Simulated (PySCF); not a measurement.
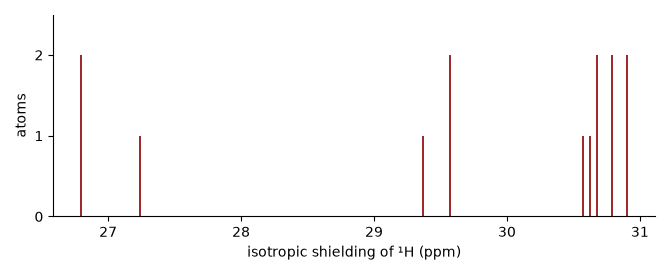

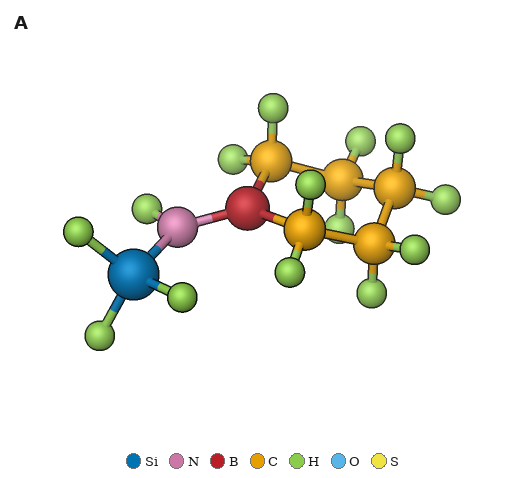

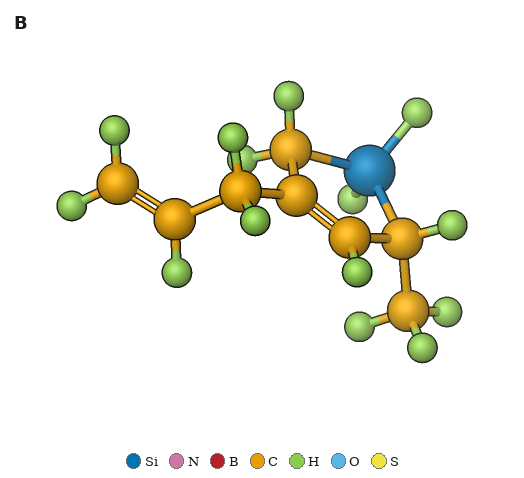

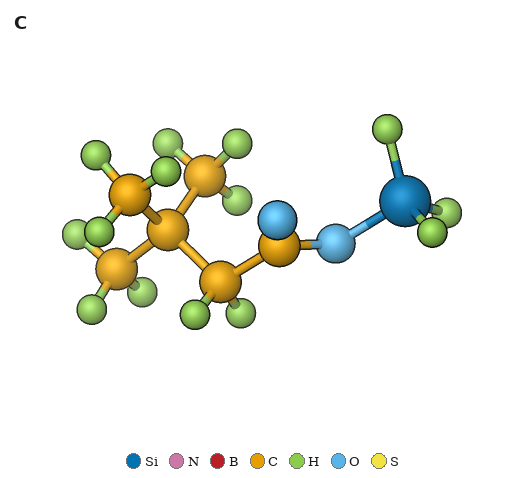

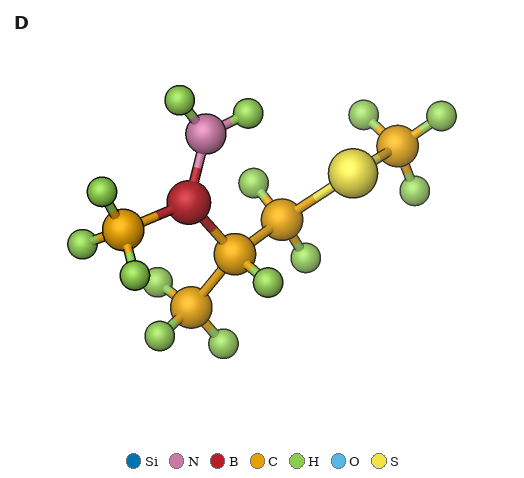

The sticks are computed shieldings of one of the molecules, for one fixed geometry (GFN2-xTB) with near-equal lines merged to their mean. Low shielding means a high chemical shift. Method: GIAO PBE0/pcSseg-1 NMR shielding, non-relativistic, gas phase (PySCF 2.14.0).

### Which molecule gives this pattern?

C, `CC(C)(C)CC(=O)O[SiH3]`. Its 14 H atoms give lines at 26.79 (2 atoms), 27.24, 29.37, 29.57 (2 atoms), 30.57, 30.63, 30.68 (2 atoms), 30.79 (2 atoms), 30.91 (2 atoms) ppm.

The geometry is semi-empirical. Around B, Si such bond lengths and angles can be off by a tenth of an ångström or more and by several degrees, and values that hang on the shape move with them.

Timing: 4 timed runs behind this (PBE0/pcSseg-1 NMR shielding; inputs of 22 to 23 atoms) needed 63 s to 1.9 min of wall time each, on one thread of AMD EPYC or Arm Neoverse N1. The hosts were shared, so the times are rough.
